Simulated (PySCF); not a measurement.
**Geometry relaxation, with input and output: HOF (charge +1) (part 1 of 2)**

System: HOF (hypofluorous acid), charge +1, multiplicity 2.
Method: HF/6-31G*, UHF (PySCF 2.14.0).

The atoms were displaced at random from an optimised geometry. The geometry is that of the parent species in another charge or spin state. Figures and captions count atoms from 1; the log counts them from 0 in places.

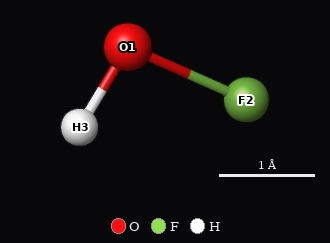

Figure 1. The structure as given in the input (ball-and-stick view, seen at a tilt; atoms are numbered from 1 in the order of the input). Bond lengths as drawn: F–O 1.45 Å and H–O 0.99 Å.

The input (input.py):
```python
from pyscf import gto, scf, symm
from pyscf.hessian import thermo
from pyscf.geomopt.geometric_solver import kernel as optimise

system = gto.Mole()
system.atom = '''
O        0.458755      -0.234417       0.196259
F       -0.255937       1.016085      -0.005074
H       -0.208875      -0.829793      -0.217765
'''
system.spin = 1
system.verbose = 3
system.max_memory = 1860
system.basis = '6-31g*'
system.charge = 1
system.build()

mf = scf.UHF(system)
mf.conv_tol = 1e-10
mf = mf.newton()
converged, mol_eq = optimise(mf, maxsteps=80)
print('converged:', converged)
print(mol_eq.tostring())

mf.reset(mol_eq)
system = mol_eq
mf.kernel()
e_tot = mf.e_tot
print('Final energy', e_tot)
hess = mf.Hessian().kernel()
modes = thermo.harmonic_analysis(system, hess)
thermo.dump_normal_mode(system, modes)
symm.geom.TOLERANCE = 1e-3  # for the symmetry number
th = thermo.thermo(mf, modes['freq_au'], 298.15, 101325)
thermo.dump_thermo(system, th)
```

Launched with:
```bash
OMP_NUM_THREADS=1 python input.py
```

Log:
```
#|     Arguments passed to driver run_optimizer():      |#
customengine              <pyscf.geomopt.geometric_solver.PySCFEngine object>
maxiter                   80
----------------------------------------------------------
Custom engine selected.
Bonds will be generated from interatomic distances less than 1.20 times sum of covalent radii
9 internal coordinates being used (instead of 9 Cartesians)
Internal coordinate system (atoms numbered from 1):
Distance 1-2
Distance 1-3
Angle 2-1-3
Translation-X 1-3
Translation-Y 1-3
Translation-Z 1-3
Rotation-A 1-3
Rotation-B 1-3
Rotation-C 1-3
<class 'geometric.internal.Distance'> : 2
<class 'geometric.internal.Angle'> : 1
<class 'geometric.internal.TranslationX'> : 1
<class 'geometric.internal.TranslationY'> : 1
<class 'geometric.internal.TranslationZ'> : 1
<class 'geometric.internal.RotationA'> : 1
<class 'geometric.internal.RotationB'> : 1
<class 'geometric.internal.RotationC'> : 1
> ===== Optimization Info: ====
> Job type: Energy minimization
> Maximum number of optimization cycles: 80
> Initial / maximum trust radius (Angstrom): 0.100 / 0.300
> Convergence Criteria:
> Will converge when all 5 criteria are reached:
>  |Delta-E| < 1.00e-06
>  RMS-Grad  < 3.00e-04
>  Max-Grad  < 4.50e-04
>  RMS-Disp  < 1.20e-03
>  Max-Disp  < 1.80e-03
> === End Optimization Info ===

Geometry optimization cycle 1
Cartesian coordinates (Angstrom)
 Atom        New coordinates             dX        dY        dZ
   O   0.458755  -0.234417   0.196259    0.000000  0.000000  0.000000
   F  -0.255937   1.016085  -0.005074    0.000000  0.000000  0.000000
   H  -0.208875  -0.829793  -0.217765    0.000000  0.000000  0.000000

WARN: Mole.unit (angstrom) is changed to Bohr

WARN: HOMO -0.393648081696305 >= LUMO -0.393648081696305

converged SCF energy = -174.294892547914  <S^2> = 1.1030842  2S+1 = 2.326443
--------------- SecondOrderUHF_Scanner gradients ---------------
         x                y                z
0 O    -0.0101693183     0.0030480626    -0.0047539615
1 F     0.0048281781    -0.0174816856     0.0002026935
2 H     0.0053411403     0.0144336230     0.0045512680
----------------------------------------------
cycle 1: E = -174.294892548  dE = -174.295  norm(grad) = 0.0268671
Step    0 : Gradient = 1.551e-02/1.814e-02 (rms/max) Energy = -174.2948925479
Hessian Eigenvalues: 5.00000e-02 5.00000e-02 5.00000e-02 ... 1.60000e-01 3.76833e-01 5.02922e-01

Geometry optimization cycle 2
Cartesian coordinates (Angstrom)
 Atom        New coordinates             dX        dY        dZ
   O   0.444000  -0.230467   0.189301   -0.014755  0.003950 -0.006958
   F  -0.250909   1.061578   0.003299    0.005028  0.045493  0.008373
   H  -0.199149  -0.879236  -0.219179    0.009726 -0.049443 -0.001414
converged SCF energy = -174.296387010422  <S^2> = 1.1725484  2S+1 = 2.3854127
--------------- SecondOrderUHF_Scanner gradients ---------------
         x                y                z
0 O    -0.0143688988     0.0184387487    -0.0049065626
1 F     0.0113960543    -0.0180949965     0.0034466929
2 H     0.0029728445    -0.0003437522     0.0014598697
----------------------------------------------
cycle 2: E = -174.29638701  dE = -0.00149446  norm(grad) = 0.0324159
Step    1 : Displace = 4.078e-02/5.041e-02 (rms/max) Trust = 1.000e-01 (=) Grad = 1.872e-02/2.389e-02 (rms/max) E (change) = -174.2963870104 (-1.494e-03) Quality = 1.249
Hessian Eigenvalues: 5.00000e-02 5.00000e-02 5.00000e-02 ... 1.10714e-01 3.31641e-01 5.94807e-01

Geometry optimization cycle 3
Cartesian coordinates (Angstrom)
 Atom        New coordinates             dX        dY        dZ
   O   0.445522  -0.244242   0.188306    0.001522 -0.013775 -0.000995
   F  -0.257840   1.118731   0.007115   -0.006932  0.057152  0.003816
   H  -0.193739  -0.922614  -0.222000    0.005409 -0.043378 -0.002821
converged SCF energy = -174.299449496609  <S^2> = 1.3339082  2S+1 = 2.5170683
--------------- SecondOrderUHF_Scanner gradients ---------------
         x                y                z
0 O    -0.0180885613     0.0399111247    -0.0040371786
1 F     0.0193984018    -0.0283076907     0.0061864683
2 H    -0.0013098405    -0.0116034340    -0.0021492897
----------------------------------------------
cycle 3: E = -174.299449497  dE = -0.00306249  norm(grad) = 0.057387
Step    2 : Displace = 4.259e-02/5.774e-02 (rms/max) Trust = 1.414e-01 (+) Grad = 3.313e-02/4.400e-02 (rms/max) E (change) = -174.2994494966 (-3.062e-03) Quality = 2.394
Eigenvalues below 1.0000e-05 (-1.3930e-01) - returning guess
Hessian Eigenvalues: 5.00000e-02 5.00000e-02 5.00000e-02 ... 1.00000e-01 1.00000e-01 4.75658e-01

Geometry optimization cycle 4
Cartesian coordinates (Angstrom)
 Atom        New coordinates             dX        dY        dZ
   O   0.503509  -0.326653   0.207082    0.057987 -0.082411  0.018776
   F  -0.307974   1.182520  -0.010075   -0.050134  0.063789 -0.017189
   H  -0.201592  -0.903992  -0.223587   -0.007853  0.018622 -0.001587
converged SCF energy = -174.313272264521  <S^2> = 1.5816728  2S+1 = 2.7067861
--------------- SecondOrderUHF_Scanner gradients ---------------
         x                y                z
0 O    -0.0176242620     0.0293239411    -0.0051587560
1 F     0.0162626235    -0.0289551606     0.0045171751
2 H     0.0013616385    -0.0003687805     0.0006415809
----------------------------------------------
cycle 4: E = -174.313272265  dE = -0.0138228  norm(grad) = 0.0481955
Step    3 : Displace = 7.698e-02/1.032e-01 (rms/max) Trust = 2.000e-01 (+) Grad = 2.783e-02/3.460e-02 (rms/max) E (change) = -174.3132722645 (-1.382e-02) Quality = 1.967
Hessian Eigenvalues: 9.52539e-03 5.00000e-02 5.00000e-02 ... 5.00000e-02 1.48026e-01 5.25671e-01

Geometry optimization cycle 5
Cartesian coordinates (Angstrom)
 Atom        New coordinates             dX        dY        dZ
   O   0.634221  -0.609119   0.237016    0.130711 -0.282467  0.029934
   F  -0.460918   1.520077  -0.044198   -0.152944  0.337557 -0.034123
   H  -0.179360  -0.959082  -0.219399    0.022233 -0.055090  0.004189
converged SCF energy = -174.335735266171  <S^2> = 1.7649119  2S+1 = 2.8389518
--------------- SecondOrderUHF_Scanner gradients ---------------
         x                y                z
0 O    -0.0106087437    -0.0022065803    -0.0056494985
1 F     0.0009052412    -0.0011609528     0.0003092019
2 H     0.0097035025     0.0033675331     0.0053402966
----------------------------------------------
cycle 5: E = -174.335735266  dE = -0.022463  norm(grad) = 0.0169
Step    4 : Displace = 2.827e-01/3.715e-01 (rms/max) Trust = 2.828e-01 (+) Grad = 9.757e-03/1.222e-02 (rms/max) E (change) = -174.3357352662 (-2.246e-02) Quality = 0.632
Hessian Eigenvalues: 2.39867e-02 5.00000e-02 5.00000e-02 ... 5.00000e-02 1.48291e-01 5.27583e-01

Geometry optimization cycle 6
Cartesian coordinates (Angstrom)
 Atom        New coordinates             dX        dY        dZ
   O   0.648958  -0.624316   0.242525    0.014738 -0.015196  0.005509
   F  -0.471463   1.531727  -0.048040   -0.010545  0.011651 -0.003842
   H  -0.183552  -0.955537  -0.221065   -0.004193  0.003545 -0.001667
converged SCF energy = -174.336001263448  <S^2> = 1.7654502  2S+1 = 2.8393311
--------------- SecondOrderUHF_Scanner gradients ---------------
         x                y                z
0 O    -0.0019989829     0.0006847409    -0.0009235211
1 F     0.0005550520    -0.0005154719     0.0002147479
2 H     0.0014439309    -0.0001692690     0.0007087732
----------------------------------------------
cycle 6: E = -174.336001263  dE = -0.000265997  norm(grad) = 0.00292465
Step    5 : Displace = 1.597e-02/2.198e-02 (rms/max) Trust = 2.828e-01 (=) Grad = 1.689e-03/2.306e-03 (rms/max) E (change) = -174.3360012634 (-2.660e-04) Quality = 1.285
Hessian Eigenvalues: 1.69999e-02 5.00000e-02 5.00000e-02 ... 5.00000e-02 1.36995e-01 5.65742e-01

Geometry optimization cycle 7
Cartesian coordinates (Angstrom)
 Atom        New coordinates             dX        dY        dZ
   O   0.659456  -0.640362   0.245780    0.010498 -0.016047  0.003255
   F  -0.480907   1.541681  -0.051542   -0.009444  0.009954 -0.003502
   H  -0.184606  -0.949444  -0.220818   -0.001054  0.006093  0.000247
converged SCF energy = -174.336063817141  <S^2> = 1.7656628  2S+1 = 2.8394808
--------------- SecondOrderUHF_Scanner gradients ---------------
         x                y                z
0 O     0.0007384112     0.0011153362     0.0005164497
1 F     0.0002858036     0.0000040972     0.0001451082
2 H    -0.0010242148    -0.0011194334    -0.0006615579
----------------------------------------------
cycle 7: E = -174.336063817  dE = -6.25537e-05  norm(grad) = 0.00221326
Step    6 : Displace = 1.430e-02/1.969e-02 (rms/max) Trust = 3.000e-01 (+) Grad = 1.278e-03/1.655e-03 (rms/max) E (change) = -174.3360638171 (-6.255e-05) Quality = 1.355
Hessian Eigenvalues: 9.75703e-03 5.00000e-02 5.00000e-02 ... 5.00000e-02 1.22001e-01 6.97006e-01

Geometry optimization cycle 8
Cartesian coordinates (Angstrom)
 Atom        New coordinates             dX        dY        dZ
   O   0.668356  -0.655983   0.248280    0.008899 -0.015621  0.002501
   F  -0.489570   1.547231  -0.055213   -0.008663  0.005549 -0.003671
   H  -0.184843  -0.939373  -0.219647   -0.000237  0.010072  0.001171
converged SCF energy = -174.336097959255  <S^2> = 1.7657299  2S+1 = 2.8395281
--------------- SecondOrderUHF_Scanner gradients ---------------
         x                y                z
0 O     0.0013789698     0.0008834329     0.0008107855
1 F     0.0001011004     0.0003661125     0.0000980523
2 H    -0.0014800702    -0.0012495454    -0.0009088378
----------------------------------------------
cycle 8: E = -174.336097959  dE = -3.41421e-05  norm(grad) = 0.00284099
Step    7 : Displace = 1.350e-02/1.847e-02 (rms/max) Trust = 3.000e-01 (=) Grad = 1.640e-03/2.140e-03 (rms/max) E (change) = -174.3360979593 (-3.414e-05) Quality = 1.520
Hessian Eigenvalues: 5.61869e-03 5.00000e-02 5.00000e-02 ... 5.00000e-02 1.05292e-01 6.48234e-01

Geometry optimization cycle 9
Cartesian coordinates (Angstrom)
 Atom        New coordinates             dX        dY        dZ
   O   0.681163  -0.679491   0.251747    0.012807 -0.023507  0.003467
   F  -0.502233   1.548317  -0.061480   -0.012663  0.001087 -0.006267
   H  -0.184987  -0.916952  -0.216848   -0.000144  0.022421  0.002800
converged SCF energy = -174.336143073446  <S^2> = 1.765742  2S+1 = 2.8395366
--------------- SecondOrderUHF_Scanner gradients ---------------
         x                y                z
0 O     0.0012189993     0.0004036691     0.0006683905
1 F    -0.0000672164     0.0007124194     0.0000572735
2 H    -0.0011517829    -0.0011160886    -0.0007256639
----------------------------------------------
cycle 9: E = -174.336143073  dE = -4.51142e-05  norm(grad) = 0.00238953
Step    8 : Displace = 2.179e-02/2.763e-02 (rms/max) Trust = 3.000e-01 (=) Grad = 1.380e-03/1.760e-03 (rms/max) E (change) = -174.3361430734 (-4.511e-05) Quality = 1.600
Hessian Eigenvalues: 2.70676e-03 5.00000e-02 5.00000e-02 ... 5.00000e-02 8.89354e-02 5.77521e-01

Geometry optimization cycle 10
Cartesian coordinates (Angstrom)
 Atom        New coordinates             dX        dY        dZ
   O   0.706920  -0.733306   0.257882    0.025757 -0.053815  0.006135
   F  -0.529751   1.537847  -0.076743   -0.027519 -0.010470 -0.015263
   H  -0.183225  -0.852666  -0.207720    0.001762  0.064286  0.009128
converged SCF energy = -174.33626601357  <S^2> = 1.7657368  2S+1 = 2.8395329
--------------- SecondOrderUHF_Scanner gradients ---------------
         x                y                z
0 O     0.0003414414     0.0000278145     0.0001762932
1 F    -0.0001703797     0.0011295498     0.0000585288
2 H    -0.0001710618    -0.0011573643    -0.0002348219
----------------------------------------------
cycle 10: E = -174.336266014  dE = -0.00012294  norm(grad) = 0.00169725
Step    9 : Displace = 5.423e-02/6.589e-02 (rms/max) Trust = 3.000e-01 (=) Grad = 9.799e-04/1.193e-03 (rms/max) E (change) = -174.3362660136 (-1.229e-04) Quality = 2.106
Eigenvalues below 1.0000e-05 (-1.5195e-03) - returning guess
Hessian Eigenvalues: 5.00000e-02 5.00000e-02 5.00000e-02 ... 1.00000e-01 1.00000e-01 4.54725e-01

Geometry optimization cycle 11
Cartesian coordinates (Angstrom)
 Atom        New coordinates             dX        dY        dZ
   O   0.708852  -0.736553   0.258444    0.001932 -0.003247  0.000561
   F  -0.531247   1.525877  -0.079033   -0.001495 -0.011971 -0.002290
   H  -0.183662  -0.837448  -0.205991   -0.000437  0.015218  0.001729
converged SCF energy = -174.336323479012  <S^2> = 1.7656993  2S+1 = 2.8395065
--------------- SecondOrderUHF_Scanner gradients ---------------
         x                y                z
0 O    -0.0000029518     0.0001594803     0.0000189398
1 F    -0.0000856481     0.0009926196     0.0000838491
2 H     0.0000886000    -0.0011520999    -0.0001027889
----------------------------------------------
cycle 11: E = -174.336323479  dE = -5.74654e-05  norm(grad) = 0.00153987
Step   10 : Displace = 1.146e-02/1.561e-02 (rms/max) Trust = 3.000e-01 (=) Grad = 8.890e-04/1.160e-03 (rms/max) E (change) = -174.3363234790 (-5.747e-05) Quality = 1.987
Hessian Eigenvalues: 7.70610e-04 5.00000e-02 5.00000e-02 ... 5.00000e-02 1.28830e-01 5.92827e-01

Geometry optimization cycle 12
Cartesian coordinates (Angstrom)
 Atom        New coordinates             dX        dY        dZ
   O   0.692124  -0.857962   0.234426   -0.016728 -0.121408 -0.024017
   F  -0.562230   1.230132  -0.132598   -0.030984 -0.295745 -0.053566
   H  -0.135951  -0.420295  -0.128408    0.047712  0.417153  0.077583
converged SCF energy = -174.338510645197  <S^2> = 1.7650543  2S+1 = 2.8390522
--------------- SecondOrderUHF_Scanner gradients ---------------
         x                y                z
0 O    -0.0135827593     0.0154976778    -0.0048856858
1 F     0.0059302432    -0.0067999198     0.0021287865
2 H     0.0076525162    -0.0086977580     0.0027568993
----------------------------------------------
cycle 12: E = -174.338510645  dE = -0.00218717  norm(grad) = 0.0260056
Step   11 : Displace = 3.096e-01/4.292e-01 (rms/max) Trust = 3.000e-01 (=) Grad = 1.501e-02/2.118e-02 (rms/max) E (change) = -174.3385106452 (-2.187e-03) Quality = 1.570
Eigenvalues below 1.0000e-05 (-4.5524e-02) - returning guess
Hessian Eigenvalues: 5.00000e-02 5.00000e-02 5.00000e-02 ... 1.00000e-01 1.00000e-01 4.57775e-01

Geometry optimization cycle 13
Cartesian coordinates (Angstrom)
 Atom        New coordinates             dX        dY        dZ
   O   0.687498  -0.903267   0.226282   -0.004626 -0.045305 -0.008145
   F  -0.577266   1.235518  -0.139515   -0.015036  0.005386 -0.006916
   H  -0.116289  -0.380376  -0.113347    0.019662  0.039920  0.015061
converged SCF energy = -174.340199555098  <S^2> = 1.7658849  2S+1 = 2.8396372
--------------- SecondOrderUHF_Scanner gradients ---------------
         x                y                z
0 O    -0.0060882092     0.0115504498    -0.0016000481
1 F     0.0051526220    -0.0048293346     0.0019878776
2 H     0.0009355872    -0.0067211151    -0.0003878295
----------------------------------------------
cycle 13: E = -174.340199555  dE = -0.00168891  norm(grad) = 0.0165246
Step   12 : Displace = 3.890e-02/4.740e-02 (rms/max) Trust = 3.000e-01 (=) Grad = 9.540e-03/1.315e-02 (rms/max) E (change) = -174.3401995551 (-1.689e-03) Quality = 1.907
Hessian Eigenvalues: 5.02864e-03 5.00000e-02 5.00000e-02 ... 5.00000e-02 1.28585e-01 7.04350e-01

Geometry optimization cycle 14
Cartesian coordinates (Angstrom)
 Atom        New coordinates             dX        dY        dZ
   O   0.617975  -1.055797   0.171568   -0.069524 -0.152530 -0.054713
   F  -0.610537   1.256890  -0.153608   -0.033271  0.021372 -0.014093
   H  -0.013495  -0.249218  -0.044540    0.102795  0.131158  0.068806
converged SCF energy = -174.34421617753  <S^2> = 1.7675997  2S+1 = 2.8408447
```

Cost: the PySCF run behind this (3 atoms in its input) needed 6.6 s on one thread of Arm Neoverse V1. The host was shared with other jobs, which can slow a run.
